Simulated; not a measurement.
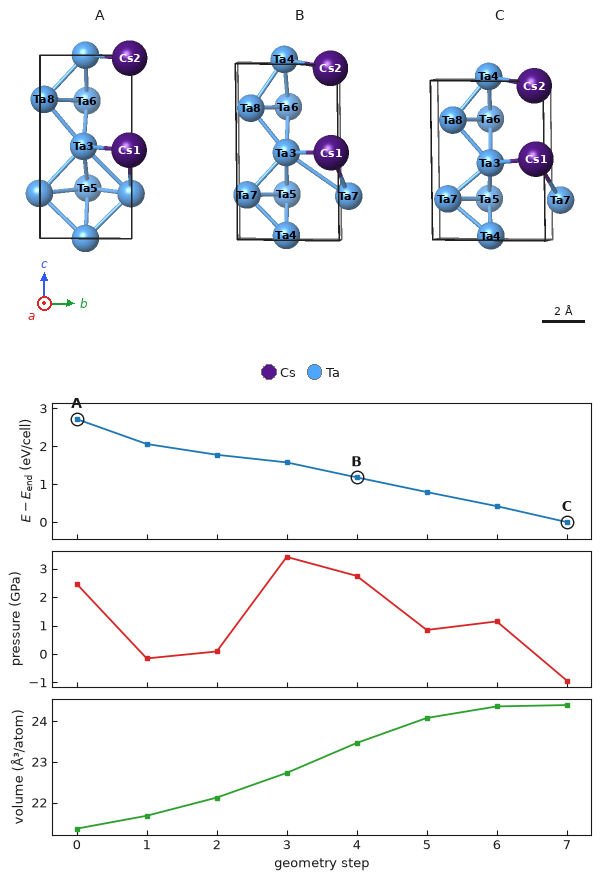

Frames of a relaxation of a crystal of CsTa3 (built on the Cu3Au (L1_2)_221 type) (coarse preliminary run), marked on the history of the run. Style: ball-and-stick. Shown: the cell of the calculation, along the a axis.

Level of theory: DFT PBE, scalar-relativistic, plane waves, PAW. (plane-wave cutoff 420 eV; k-point mesh 6 × 6 × 4; occupations gaussian; smearing width 0.1 eV; no spin polarisation; cell and atoms relaxed; force threshold 0.015 eV/Å; at most 120 steps)

What happens along the run?

The run was cut off at its time limit before the relaxation converged, so the last structure is only a point on the way. The largest move relative to the cell is that of Ta8, 0.69 Å roughly along [−1 3 0]. Largest moves by element: Ta 0.69 Å, Cs 0.38 Å. The volume changes by +14.2 %, with a 4.402 → 4.744 Å (+7.8 %), b 4.405 → 5.432 Å (+23.3 %), c 8.814 → 7.661 Å (−13.1 %), α 90.2° → 91.4°, β 88.8° → 90.3°, γ 90.6° → 98.5°. Near-neighbour distances that change, for instance: Ta6–Ta8 3.245 → 5.056 Å, Ta5–Ta7 3.320 → 4.907 Å, Ta4–Ta8 3.233 → 4.293 Å, Ta5–Ta7 (another image) 2.779 → 3.783 Å. Bonds break: Ta4–Ta8 (3.23 → 4.29 Å), Ta5–Ta7 (2.78 → 3.78 Å), Ta5–Ta7 (3.32 → 4.91 Å), Ta6–Ta8 (3.25 → 5.06 Å). The space group stays P1 (No. 1). Over 7 geometry steps the energy falls by 2.720 eV per cell of the calculation. Largest force component: 1.5 eV/Å at the start, 0.54 eV/Å at the end. The pressure goes from 2.46 to −0.93 GPa. Cost: 10 min on 1 thread of Intel(R) Xeon(R) Platinum 8259CL CPU @ 2.50GHz (Skylake/Cascade Lake) (shared host), peak memory 0.81 GiB. From step 0 to 4: Ta8 moves most (0.53 Å), volume +9.8 %, energy −1.539 eV per cell of the calculation. From step 4 to 7: Ta5 moves most (0.21 Å), volume +4.0 %, energy −1.180 eV per cell of the calculation.
